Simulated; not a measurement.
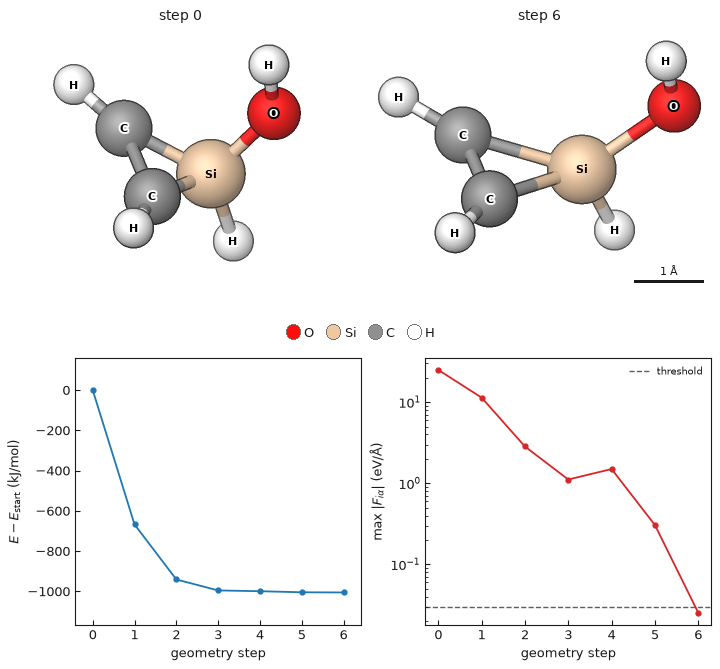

First and last geometry of a relaxation of C2H4OSi, with the history of the run. A ball-and-stick model, seen from a free direction.



Computed with RKS PBE-D4/def2-SVP.

The input:
```yaml
crystal:
  periodic: [false, false, false]
  atoms:
    - {symbol: O, position_ang: [-0.728711, 0.982261, -0.763519]}
    - {symbol: Si, position_ang: [-0.072642, 0.562120, 0.363613]}
    - {symbol: C, position_ang: [0.941147, -0.342667, -0.102558]}
    - {symbol: C, position_ang: [-0.310573, -0.852697, 0.436101]}
    - {symbol: H, position_ang: [-0.918969, 0.504290, -1.657891]}
    - {symbol: H, position_ang: [0.099602, 1.453001, 1.607177]}
    - {symbol: H, position_ang: [1.811805, -0.616636, -0.508142]}
    - {symbol: H, position_ang: [-0.821660, -1.689672, 0.625219]}
basis:
  gaussian: {orbitals: def2-SVP}
hamiltonian: {xc: pbe, dispersion: d4}
relax: {f_tol: 0.03, max_steps: 250}
```

Run as
```bash
dft run in.yaml --threads 2 --pin off --events-out ev --progress --plain --max-ram 4352MiB
```

Q: Read the history and describe the run.

A: It converged. After 6 geometry steps the energy has fallen by 1005.1 kJ/mol. The largest force component goes from 25 to 0.025 eV/Å. The atom that moves furthest after the best rigid fit is O1 (0.63 Å). By element the largest moves are O 0.63 Å, H 0.59 Å, C 0.32 Å, Si 0.18 Å. Among the contacts that change: Si2–C3 1.437 → 1.821 Å, O1–Si2 1.370 → 1.677 Å, C3–H7 0.999 → 1.104 Å, C3–C4 1.455 → 1.363 Å. Among the angles between lasting bonds that change: O1–Si2–C3 105.3° → 125.8°, O1–Si2–H6 122.7° → 103.6°, C3–Si2–C4 60.9° → 43.9°. The run took 9 s on 2 threads of Arm Neoverse V2 (shared host).
